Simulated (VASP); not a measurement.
Geometry relaxation, with input and output: Ti4Hg3PbO12 (part 1 of 5)

The run: geometry relaxation of Ti4Hg3PbO12 (20 atoms in the cell). Method and program: Kohn-Sham DFT of a periodic cell, LDA, VASP PAW LDA potentials, recommended, no spin polarisation (VASP 6.6.1).

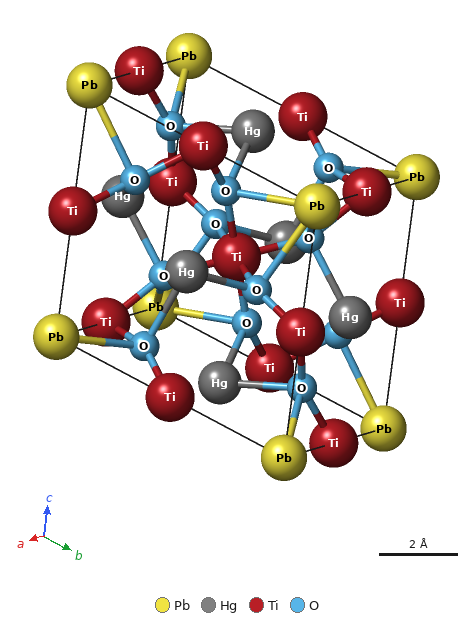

Fig. 1: The structure as given in the input (ball-and-stick view of the cell of the calculation, seen slightly off an axis). An atom can appear more than once, as a periodic image.

INCAR
```
PREC = Accurate
ENCUT = 600
EDIFF = 1E-6
ISMEAR = 0
SIGMA = 0.03
LREAL = False
LASPH = True
NELM = 80
ALGO = Normal
ISIF = 3
LWAVE = False
LCHARG = False
GGA = CA
IBRION = 2
NSW = 90
EDIFFG = -0.01
KPAR = 4
```

KPOINTS
```
Automatic mesh
0
Gamma
  6 6 6
```

POSCAR
```
Ti4Hg3PbO12
1.0
   -3.8641500000      3.8641500000      3.8641500000
    3.8641500000     -3.8641500000      3.8641500000
    3.8641500000      3.8641500000     -3.8641500000
Pb Hg Ti O
1 3 4 12
Direct
    0.0000000000      0.0000000000      0.0000000000
    0.0000000000      0.5000000000      0.5000000000
    0.5000000000      0.0000000000      0.5000000000
    0.5000000000      0.5000000000      0.0000000000
    0.5000000000      0.5000000000      0.5000000000
    0.0000000000      0.0000000000      0.5000000000
    0.5000000000      0.0000000000      0.0000000000
    0.0000000000      0.5000000000      0.0000000000
    0.9245000000      0.2090000000      0.7155000000
    0.0755000000      0.7910000000      0.2845000000
    0.4935000000      0.2090000000      0.2845000000
    0.5065000000      0.7910000000      0.7155000000
    0.7155000000      0.9245000000      0.2090000000
    0.2845000000      0.0755000000      0.7910000000
    0.2845000000      0.4935000000      0.2090000000
    0.7155000000      0.5065000000      0.7910000000
    0.2090000000      0.7155000000      0.9245000000
    0.7910000000      0.2845000000      0.0755000000
    0.2090000000      0.2845000000      0.4935000000
    0.7910000000      0.7155000000      0.5065000000
```

Run on 4 threads of Intel Xeon (Granite Rapids), 192 GiB of memory available, shared host.

Launched with:
```bash
cat potpaw_LDA.64/Pb_d/POTCAR potpaw_LDA.64/Hg/POTCAR potpaw_LDA.64/Ti_sv/POTCAR potpaw_LDA.64/O/POTCAR > POTCAR
mpirun -np 4 vasp_std > vasp.out
```

OSZICAR
```
N       E                     dE             d eps       ncg     rms          rms(c)
DAV:   1     0.273565549884E+04    0.27357E+04   -0.89910E+04  3672   0.215E+03
DAV:   2     0.359162412682E+03   -0.23765E+04   -0.22720E+04  3758   0.635E+02
DAV:   3    -0.140867834424E+03   -0.50003E+03   -0.47177E+03  4454   0.260E+02
DAV:   4    -0.189121341905E+03   -0.48254E+02   -0.47752E+02  5464   0.877E+01
DAV:   5    -0.191877633228E+03   -0.27563E+01   -0.27500E+01  5824   0.183E+01    0.474E+01
DAV:   6    -0.153745923822E+03    0.38132E+02   -0.24579E+02  5530   0.830E+01    0.244E+01
DAV:   7    -0.152643397377E+03    0.11025E+01   -0.54423E+01  5066   0.355E+01    0.185E+01
DAV:   8    -0.151554931151E+03    0.10885E+01   -0.39503E+00  4808   0.116E+01    0.986E+00
DAV:   9    -0.151503190838E+03    0.51740E-01   -0.19198E+00  5712   0.606E+00    0.341E+00
DAV:  10    -0.151442711575E+03    0.60479E-01   -0.10233E+00  5040   0.576E+00    0.129E+00
DAV:  11    -0.151417215793E+03    0.25496E-01   -0.15461E-01  4936   0.195E+00    0.411E-01
DAV:  12    -0.151417561513E+03   -0.34572E-03   -0.14357E-02  4798   0.589E-01    0.225E-01
DAV:  13    -0.151417588038E+03   -0.26525E-04   -0.10383E-03  5096   0.193E-01    0.197E-01
DAV:  14    -0.151417433972E+03    0.15407E-03   -0.29324E-03  5060   0.244E-01    0.564E-02
DAV:  15    -0.151417405916E+03    0.28056E-04   -0.19589E-04  4512   0.785E-02    0.203E-02
DAV:  16    -0.151417403341E+03    0.25753E-05   -0.39695E-05  5676   0.291E-02    0.775E-03
DAV:  17    -0.151417402999E+03    0.34188E-06   -0.64243E-06  4192   0.124E-02
   1 F= -.15141740E+03 E0= -.15141740E+03  d E =-.151417E+03
       N       E                     dE             d eps       ncg     rms          rms(c)
DAV:   1    -0.157210102658E+03   -0.57927E+01   -0.17599E+02  4260   0.792E+01    0.189E+01
DAV:   2    -0.152115943662E+03    0.50942E+01   -0.17788E+01  4270   0.239E+01    0.806E+00
DAV:   3    -0.151305374814E+03    0.81057E+00   -0.49125E+00  4474   0.102E+01    0.377E+00
DAV:   4    -0.151340896497E+03   -0.35522E-01   -0.86702E-01  5080   0.340E+00    0.181E+00
DAV:   5    -0.151352765836E+03   -0.11869E-01   -0.73547E-02  5498   0.105E+00    0.919E-01
DAV:   6    -0.151368720966E+03   -0.15955E-01   -0.49916E-02  5872   0.841E-01    0.696E-01
DAV:   7    -0.151373430329E+03   -0.47094E-02   -0.13690E-02  4968   0.547E-01    0.189E-01
DAV:   8    -0.151374282301E+03   -0.85197E-03   -0.36801E-03  5866   0.233E-01    0.689E-02
DAV:   9    -0.151374309863E+03   -0.27562E-04   -0.51690E-04  5088   0.103E-01    0.380E-02
DAV:  10    -0.151374301867E+03    0.79954E-05   -0.39204E-05  4690   0.324E-02    0.230E-02
DAV:  11    -0.151374305509E+03   -0.36412E-05   -0.22925E-05  4262   0.279E-02    0.141E-02
DAV:  12    -0.151374305022E+03    0.48677E-06   -0.22112E-06  2778   0.855E-03
   2 F= -.15137431E+03 E0= -.15137431E+03  d E =0.430980E-01
       N       E                     dE             d eps       ncg     rms          rms(c)
DAV:   1    -0.153123679909E+03   -0.17494E+01   -0.48960E+01  4286   0.436E+01    0.102E+01
DAV:   2    -0.151795934772E+03    0.13277E+01   -0.50998E+00  4492   0.135E+01    0.475E+00
DAV:   3    -0.151564862525E+03    0.23107E+00   -0.11139E+00  4326   0.457E+00    0.280E+00
DAV:   4    -0.151575030785E+03   -0.10168E-01   -0.33213E-01  5728   0.231E+00    0.174E+00
DAV:   5    -0.151566673365E+03    0.83574E-02   -0.70764E-02  5072   0.130E+00    0.781E-01
DAV:   6    -0.151571265057E+03   -0.45917E-02   -0.34278E-02  5030   0.650E-01    0.328E-01
DAV:   7    -0.151572336485E+03   -0.10714E-02   -0.64363E-03  5282   0.286E-01    0.146E-01
DAV:   8    -0.151572434552E+03   -0.98067E-04   -0.56375E-04  5640   0.101E-01    0.629E-02
DAV:   9    -0.151572399430E+03    0.35122E-04   -0.24864E-04  4830   0.779E-02    0.226E-02
DAV:  10    -0.151572399208E+03    0.22207E-06   -0.23915E-05  4404   0.233E-02    0.830E-03
DAV:  11    -0.151572398550E+03    0.65804E-06   -0.11234E-06  2458   0.645E-03
   3 F= -.15157240E+03 E0= -.15157240E+03  d E =-.154996E+00
       N       E                     dE             d eps       ncg     rms          rms(c)
DAV:   1    -0.151572906640E+03   -0.50743E-03   -0.16359E-02  4324   0.776E-01    0.182E-01
DAV:   2    -0.151572454806E+03    0.45183E-03   -0.16811E-03  4502   0.235E-01    0.807E-02
DAV:   3    -0.151572380492E+03    0.74314E-04   -0.39965E-04  4468   0.878E-02    0.432E-02
DAV:   4    -0.151572384697E+03   -0.42045E-05   -0.96144E-05  5410   0.340E-02    0.250E-02
DAV:   5    -0.151572383157E+03    0.15398E-05   -0.14191E-05  4508   0.179E-02    0.127E-02
DAV:   6    -0.151572384505E+03   -0.13486E-05   -0.83537E-06  4278   0.107E-02    0.664E-03
DAV:   7    -0.151572385017E+03   -0.51132E-06   -0.19716E-06  2678   0.574E-03
   4 F= -.15157239E+03 E0= -.15157239E+03  d E =-.154982E+00
       N       E                     dE             d eps       ncg     rms          rms(c)
DAV:   1    -0.151576632050E+03   -0.42475E-02   -0.25521E+00  3712   0.534E+00    0.370E-01
DAV:   2    -0.151581587682E+03   -0.49556E-02   -0.53358E-02  4008   0.817E-01    0.226E-01
DAV:   3    -0.151581438829E+03    0.14885E-03   -0.20104E-03  5108   0.193E-01    0.133E-01
DAV:   4    -0.151581312992E+03    0.12584E-03   -0.47310E-04  4840   0.109E-01    0.507E-02
DAV:   5    -0.151581310455E+03    0.25370E-05   -0.23459E-04  4962   0.698E-02    0.193E-02
DAV:   6    -0.151581308517E+03    0.19374E-05   -0.15921E-05  4952   0.214E-02    0.104E-02
DAV:   7    -0.151581307949E+03    0.56830E-06   -0.28080E-06  2958   0.816E-03
   5 F= -.15158131E+03 E0= -.15158131E+03  d E =-.892293E-02
       N       E                     dE             d eps       ncg     rms          rms(c)
DAV:   1    -0.151561908255E+03    0.19400E-01   -0.15160E+01  3704   0.130E+01    0.960E-01
DAV:   2    -0.151591574491E+03   -0.29666E-01   -0.31880E-01  4036   0.199E+00    0.537E-01
DAV:   3    -0.151590671215E+03    0.90328E-03   -0.11719E-02  5114   0.459E-01    0.322E-01
DAV:   4    -0.151590007064E+03    0.66415E-03   -0.29313E-03  4746   0.261E-01    0.106E-01
DAV:   5    -0.151589996338E+03    0.10726E-04   -0.13207E-03  4872   0.167E-01    0.467E-02
DAV:   6    -0.151589981198E+03    0.15140E-04   -0.84316E-05  5128   0.513E-02    0.290E-02
DAV:   7    -0.151589979107E+03    0.20909E-05   -0.22573E-05  4754   0.198E-02    0.731E-03
DAV:   8    -0.151589978847E+03    0.26071E-06   -0.21549E-06  2432   0.741E-03
   6 F= -.15158998E+03 E0= -.15158998E+03  d E =-.175938E-01
       N       E                     dE             d eps       ncg     rms          rms(c)
DAV:   1    -0.151589955023E+03    0.24084E-04   -0.21000E-02  3734   0.484E-01    0.333E-02
DAV:   2    -0.151589995963E+03   -0.40940E-04   -0.43864E-04  4182   0.743E-02    0.210E-02
DAV:   3    -0.151589994667E+03    0.12957E-05   -0.14846E-05  4522   0.169E-02    0.121E-02
DAV:   4    -0.151589993633E+03    0.10342E-05   -0.31997E-06  3160   0.998E-03    0.524E-03
DAV:   5    -0.151589993576E+03    0.57022E-07   -0.18932E-06  2430   0.698E-03
   7 F= -.15158999E+03 E0= -.15158999E+03  d E =-.176086E-01
       N       E                     dE             d eps       ncg     rms          rms(c)
DAV:   1    -0.151593321434E+03   -0.33278E-02   -0.16005E-01  4044   0.223E+00    0.496E-01
DAV:   2    -0.151590440309E+03    0.28811E-02   -0.12417E-02  4140   0.659E-01    0.213E-01
DAV:   3    -0.151589966999E+03    0.47331E-03   -0.26544E-03  4398   0.214E-01    0.107E-01
DAV:   4    -0.151589974379E+03   -0.73806E-05   -0.57841E-04  5660   0.983E-02    0.688E-02
DAV:   5    -0.151589962384E+03    0.11996E-04   -0.13158E-04  5054   0.566E-02    0.328E-02
DAV:   6    -0.151589970773E+03   -0.83897E-05   -0.33454E-05  5848   0.196E-02    0.198E-02
DAV:   7    -0.151589976441E+03   -0.56678E-05   -0.17101E-05  4430   0.157E-02    0.231E-03
DAV:   8    -0.151589976681E+03   -0.24015E-06   -0.30605E-06  3070   0.586E-03
   8 F= -.15158998E+03 E0= -.15158998E+03  d E =0.168950E-04
       N       E                     dE             d eps       ncg     rms          rms(c)
DAV:   1    -0.151590992428E+03   -0.10160E-02   -0.42066E-02  4044   0.114E+00    0.254E-01
DAV:   2    -0.151590228161E+03    0.76427E-03   -0.32637E-03  4144   0.337E-01    0.109E-01
DAV:   3    -0.151590103438E+03    0.12472E-03   -0.70537E-04  4398   0.110E-01    0.544E-02
DAV:   4    -0.151590105317E+03   -0.18792E-05   -0.15127E-04  5644   0.499E-02    0.349E-02
DAV:   5    -0.151590102282E+03    0.30346E-05   -0.34282E-05  5044   0.289E-02    0.167E-02
DAV:   6    -0.151590104390E+03   -0.21071E-05   -0.81069E-06  4478   0.990E-03    0.100E-02
DAV:   7    -0.151590105899E+03   -0.15095E-05   -0.47499E-06  3440   0.797E-03    0.952E-04
DAV:   8    -0.151590105964E+03   -0.64625E-07   -0.67720E-07  2048   0.348E-03
   9 F= -.15159011E+03 E0= -.15159011E+03  d E =-.112387E-03
```

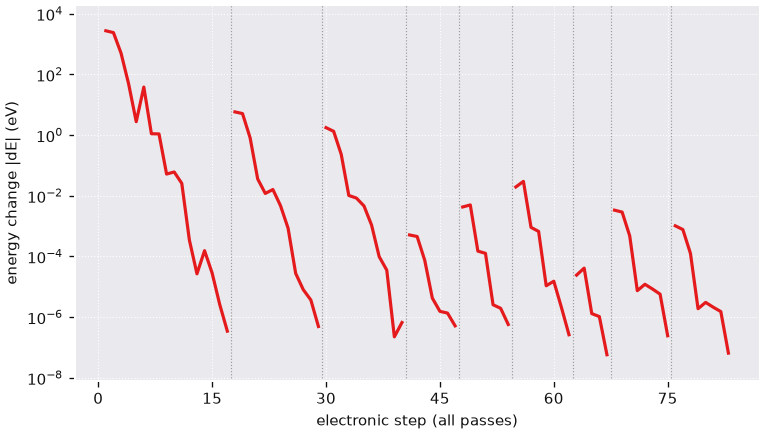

Fig. 2: Convergence of the self-consistent field: energy change |dE| against the electronic step. Each stretch between dotted lines is the SCF of one geometry step of a relaxation. The 9 ionic steps take 5 to 17 electronic steps each. The density is held fixed in the first few steps, and dE rises again when its update begins.

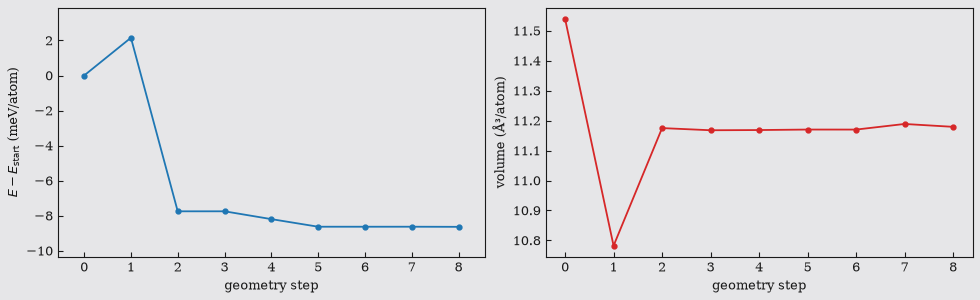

Fig. 3: Progress of the relaxation, step by step (steps are counted from 0).

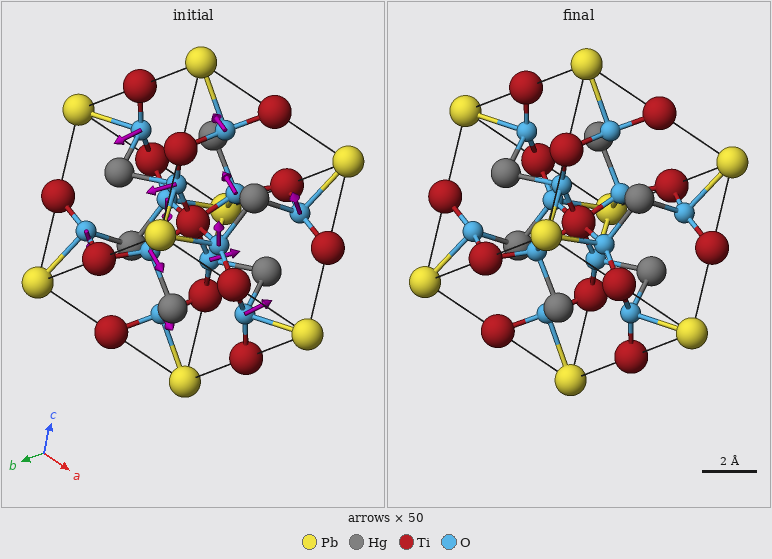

Fig. 4: Before (left) and after (right) the relaxation, at one scale (ball-and-stick view of the cell of the calculation, seen at an oblique angle). The pink arrows give the displacements (without the part carried along by the change of the cell), magnified 50 times. The largest moves relative to the cell, 0.024 Å, are those of 12 atoms (O9, O10, O11, O12 and others). Ti and Hg and Pb stay in place. The drawn cell changes as follows: a = b = c 6.693 → 6.622 Å (−1.1 %); the volume changes by −3.1 %. Among the contacts that change: Hg2–O17 2.320 → 2.277 Å, Pb1–O10 2.728 → 2.688 Å, Ti5–O11 1.976 → 1.960 Å. The space group stays Im-3 (No. 204). The energy falls by 8.6 meV per atom in 8 geometry steps. The largest force component goes from 0.15 to 0.0092 eV/Å. (Atoms are counted from 1 in the order of the input.)

Parts of OUTCAR
```
PREC = Accurate
   ENCUT = 600
   EDIFF = 1E-6
   ISMEAR = 0
   LREAL = False
   LASPH = True
   NELM = 80
   ISIF = 3
   GGA = CA
   IBRION = 2
   NSW = 90
   EDIFFG = -0.01

 ion  position               nearest neighbor table
   1  0.000  0.000  0.000-  11 2.73  12 2.73  15 2.73  16 2.73  19 2.73  20 2.73   9 2.73  10 2.73
                            17 2.73  18 2.73  13 2.73  14 2.73   5 3.35   6 3.35   7 3.35   8 3.35
   2  0.000  0.500  0.500-  17 2.32  18 2.32  19 2.32  20 2.32   9 2.80  10 2.80  12 2.80  11 2.80
                             8 3.35   5 3.35   6 3.35   8 3.35   6 3.35   5 3.35   7 3.35   7 3.35
   3  0.500  0.000  0.500-   9 2.32  10 2.32  11 2.32  12 2.32  13 2.80  14 2.80  16 2.80  15 2.80
                             8 3.35   5 3.35   6 3.35   7 3.35   5 3.35   7 3.35   6 3.35   8 3.35
   4  0.500  0.500  0.000-  13 2.32  14 2.32  15 2.32  16 2.32  17 2.80  18 2.80  20 2.80  19 2.80
                             8 3.35   5 3.35   6 3.35   5 3.35   7 3.35   7 3.35   8 3.35   6 3.35
   5  0.500  0.500  0.500-  11 1.98  12 1.98  19 1.98  20 1.98  15 1.98  16 1.98   3 3.35   4 3.35
                             1 3.35   2 3.35   4 3.35   3 3.35   2 3.35   1 3.35
   6  0.000  0.000  0.500-   9 1.98  10 1.98  13 1.98  14 1.98  19 1.98  20 1.98   3 3.35   4 3.35
                             1 3.35   2 3.35   1 3.35   2 3.35   3 3.35   4 3.35
   7  0.500  0.000  0.000-  13 1.98  14 1.98  17 1.98  18 1.98  11 1.98  12 1.98   3 3.35   4 3.35
                             1 3.35   2 3.35   3 3.35   4 3.35   1 3.35   2 3.35
   8  0.000  0.500  0.000-   9 1.98  10 1.98  17 1.98  18 1.98  15 1.98  16 1.98   3 3.35   4 3.35
                             1 3.35   2 3.35   2 3.35   1 3.35   4 3.35   3 3.35
   9  0.925  0.209  0.715-   6 1.98   8 1.98   3 2.32   1 2.73   2 2.80
  10  0.075  0.791  0.285-   6 1.98   8 1.98   3 2.32   1 2.73   2 2.80
  11  0.493  0.209  0.285-   5 1.98   7 1.98   3 2.32   1 2.73   2 2.80
  12  0.507  0.791  0.715-   5 1.98   7 1.98   3 2.32   1 2.73   2 2.80
  13  0.715  0.925  0.209-   6 1.98   7 1.98   4 2.32   1 2.73   3 2.80
  14  0.285  0.075  0.791-   6 1.98   7 1.98   4 2.32   1 2.73   3 2.80
  15  0.285  0.493  0.209-   5 1.98   8 1.98   4 2.32   1 2.73   3 2.80
  16  0.715  0.507  0.791-   5 1.98   8 1.98   4 2.32   1 2.73   3 2.80
  17  0.209  0.715  0.925-   7 1.98   8 1.98   2 2.32   1 2.73   4 2.80
  18  0.791  0.285  0.075-   7 1.98   8 1.98   2 2.32   1 2.73   4 2.80
  19  0.209  0.285  0.493-   5 1.98   6 1.98   2 2.32   1 2.73   4 2.80
  20  0.791  0.715  0.507-   5 1.98   6 1.98   2 2.32   1 2.73   4 2.80

  LATTYP: Found a body centered cubic cell.
 ALAT       =     7.7283000000

  Lattice vectors:

 A1 = (  -3.8641500000,   3.8641500000,   3.8641500000)
 A2 = (   3.8641500000,  -3.8641500000,   3.8641500000)
 A3 = (   3.8641500000,   3.8641500000,  -3.8641500000)

Analysis of symmetry for initial positions (statically):
=====================================================================
 Subroutine PRICEL returns:
 Original cell was already a primitive cell.

 Routine SETGRP: Setting up the symmetry group for a
 body centered cubic supercell.

 Subroutine GETGRP returns: Found 24 space group operations
 (whereof 24 operations were pure point group operations)
 out of a pool of 48 trial point group operations.

The static configuration has the point symmetry T_h .

Analysis of symmetry for dynamics (positions and initial velocities):
=====================================================================
 Subroutine PRICEL returns:
 Original cell was already a primitive cell.

 Routine SETGRP: Setting up the symmetry group for a
 body centered cubic supercell.

 Subroutine GETGRP returns: Found 24 space group operations
 (whereof 24 operations were pure point group operations)
 out of a pool of 48 trial point group operations.

The dynamic configuration has the point symmetry T_h .

 Subroutine INISYM returns: Found 24 space group operations
 (whereof 24 operations are pure point group operations),
 and found     1 'primitive' translations

----------------------------------------------------------------------------------------

                                     Primitive cell

  volume of cell :     230.7926
```

Cost: the LDA cell relaxation behind this (20 atoms in its input) took 13 min of wall time on 4 MPI ranks of Intel Xeon 6975P-C (Granite Rapids). The machine was shared, so the time is rough.
